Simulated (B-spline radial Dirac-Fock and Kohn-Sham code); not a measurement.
The flerovium atom. Computed with a B-spline radial code: Dirac partial waves in the static Dirac–Fock field with Furness–McCarthy exchange, no polarisation or absorption.

Before looking at the plot, say what to expect. Its caption: Differential cross section for elastic electron scattering and the Sherman function against angle at 100 eV, 1.00 keV and 10.0 keV, computed at the marked angles.

At 100 eV the cross section is 108 bohr²/sr at 0°, 0.48 at 90° and 9.5 at 180°, with minima near 40°, 80°, 110° and 150°; among the marked angles the Sherman function is largest in size at 90° (0.62), though it can peak far more sharply between them at a deep minimum; the integral is 44.2 bohr². At 1.00 keV the cross section is 228 bohr²/sr at 0°, 0.29 at 90° and 1.2 at 180°, with minima near 40°, 80°, 120° and 150°; among the marked angles the Sherman function is largest in size at 80° (−0.91), though it can peak far more sharply between them at a deep minimum; the integral is 12.5 bohr². At 10.0 keV the cross section is 497 bohr²/sr at 0°, 0.017 at 90° and 0.042 at 180°, with a minimum near 120°; among the marked angles the Sherman function is largest in size at 110° (0.61), though it can peak far more sharply between them at a deep minimum; the integral is 4.32 bohr². The model is rough under about 200 eV.

The computed plot:

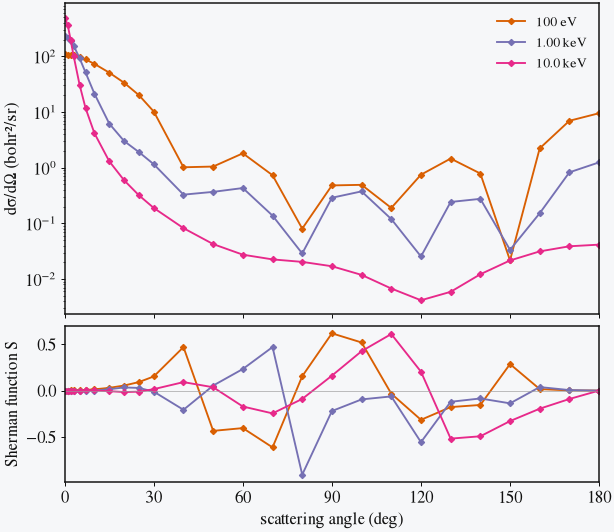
